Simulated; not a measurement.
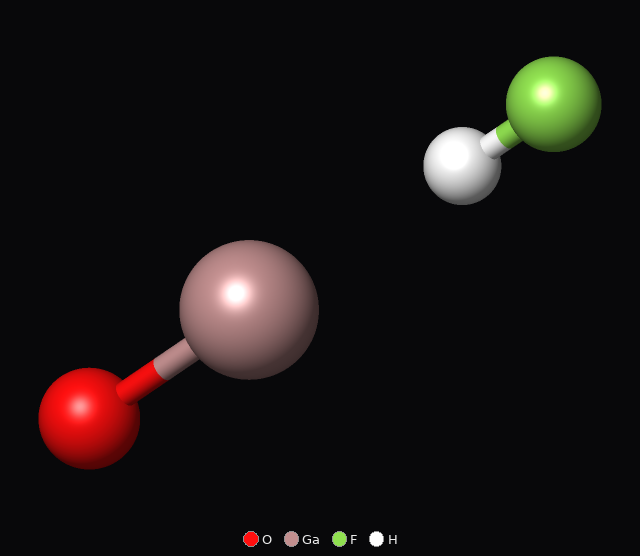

State: charge −1, singlet. Computed geometry: PBE0-D4/def2-TZVPD optimisation. No frequency run is at hand to confirm it as a minimum. Method: RKS PBE0-D4/def2-TZVPPD.

Computed properties:

The species is FGaHO⁻.
- HOMO energy (Kohn–Sham orbital): −1.40 eV

The PBE0-D4/def2-TZVPPD run behind this (4 atoms in its input) took 2.5 s of wall time on 2 threads of Arm Neoverse V1. The host was shared, so the time is rough. The program was a development build.
